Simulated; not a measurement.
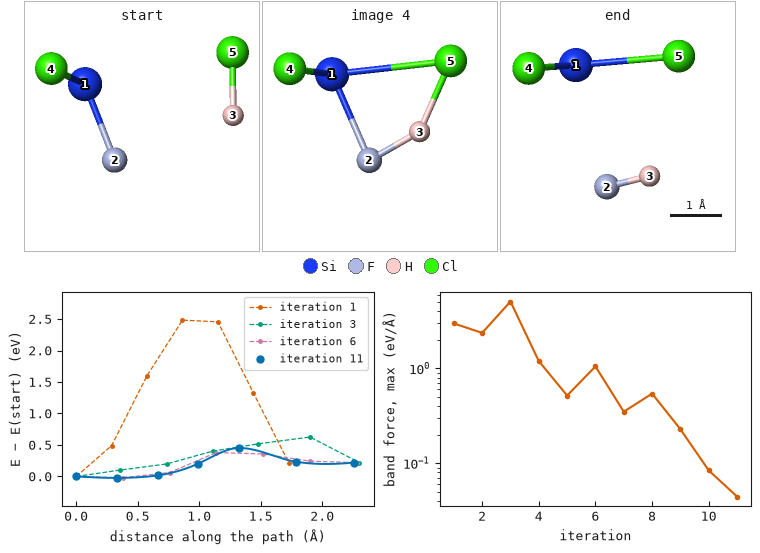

A nudged-elastic-band calculation for SiHCl$_{2}$F, made up of SiClF and HCl. Images are numbered from 0 (start) to 6 (end). The plot follows the band through its iterations. A ball-and-stick model, seen from a free direction.

Method: RKS PBE0-D4/def2-SVP. Settings: 5 movable images; climbing image.

**Judge this run.**

The run is converged, with reservations. The band converged in 11 iterations. The largest component of the band force went from 3 to 0.044 eV/Å. The climbing image converged on the top of the path. Its curvatures weren't checked. The largest force component is 0.84 eV/Å at the start and 0.28 eV/Å at the end; unless such forces sit on atoms held in place, that end is no minimum, and the barrier measured from it can be far off. The first iteration put the highest image at 2.48 eV. Relative to the start the highest point is image 4 at +0.45 eV and the end lies at +0.22 eV, but the profile dips to −0.02 eV at image 1 on the way, so an end point isn't at the bottom of its valley along this path.

Limits of the set-up: the start holds two separate molecules, 2.7 Å apart at their closest, whose relative position is a soft coordinate.

Cost: 89 s on 2 threads of Arm Neoverse V1 (shared host).
